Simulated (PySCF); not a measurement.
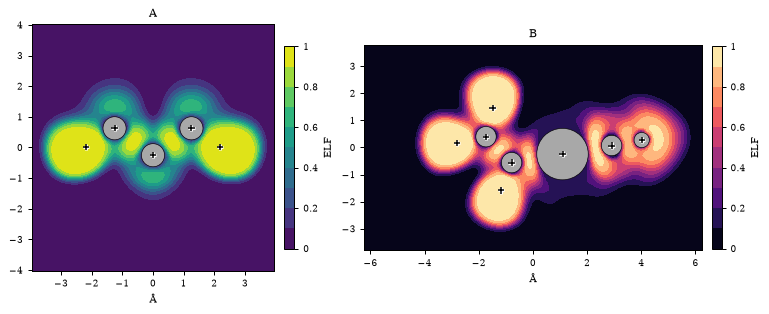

The ELF of 2 systems, each on a plane through atoms (crosses mark nuclei in the plane; grey discs cover the cores).

Method: wB97X-D/def2-SVPD, SCF density, gas phase in PySCF 2.14.0.

System 1: C₃H₃CuO (Cu(CO)(vinyl)), the molecular plane. Geometry: PBE0-D3(BJ)/def2-SVP.

| atom | x (Å) | y (Å) | z (Å) |
| --- | --- | --- | --- |
| Cu | -0.0961 | -0.4236 | 1.0218 |
| C | -0.1303 | -0.4165 | 2.8608 |
| O | -0.1502 | -0.4040 | 3.9905 |
| C | -0.0572 | -0.4177 | -0.8832 |
| C | 0.1996 | 0.6567 | -1.6486 |
| H | -0.2544 | -1.3432 | -1.4496 |
| H | 0.4146 | 1.6475 | -1.2275 |
| H | 0.2123 | 0.6150 | -2.7479 |

System 2: C₄H₁₂Si (SMILES [H][Si]([H])([H])C(C)(C)C), the plane of atoms C2, C5 and H13. Geometry: PBE0-D3(BJ)/def2-SVP.

```yaml
atoms:
  - { symbol: Si, position_ang: [0.0142, 0.0127, -1.7874] }
  - { symbol: C, position_ang: [-0.0042, -0.0010, 0.1179] }
  - { symbol: C, position_ang: [-1.4437, 0.1762, 0.6078] }
  - { symbol: C, position_ang: [0.8667, 1.1493, 0.6312] }
  - { symbol: C, position_ang: [0.5545, -1.3388, 0.6102] }
  - { symbol: H, position_ang: [-1.4774, 0.1649, 1.7119] }
  - { symbol: H, position_ang: [-1.8762, 1.1334, 0.2747] }
  - { symbol: H, position_ang: [-2.1029, -0.6321, 0.2512] }
  - { symbol: H, position_ang: [0.4905, 2.1299, 0.2974] }
  - { symbol: H, position_ang: [1.9116, 1.0573, 0.2931] }
  - { symbol: H, position_ang: [0.8772, 1.1593, 1.7358] }
  - { symbol: H, position_ang: [1.5913, -1.5000, 0.2733] }
  - { symbol: H, position_ang: [-0.0495, -2.1905, 0.2585] }
  - { symbol: H, position_ang: [0.5580, -1.3695, 1.7144] }
  - { symbol: H, position_ang: [1.4189, -0.1031, -2.2933] }
  - { symbol: H, position_ang: [-0.5755, 1.2864, -2.3092] }
  - { symbol: H, position_ang: [-0.7821, -1.1349, -2.3271] }
```

> Which map belongs to which system?

Panel A is system 2, C₄H₁₂Si: the plane holds C and H. C–C (1.53 Å): the ELF peaks at about 0.95 between the atoms: localised, covalent bonding. Panel B is system 1, C₃H₃CuO: the plane holds Cu, C, O and H. C–O (1.13 Å): the ELF peaks at about 0.85 between the atoms; a short, multiple covalent bond.

Of two timed runs behind this (TDDFT wB97X-D/def2-SVPD; inputs of 8 to 17 atoms), the shorter took 27 s of wall time and the longer 47 s, on one thread of Arm Neoverse V1. The hosts were shared with other jobs.
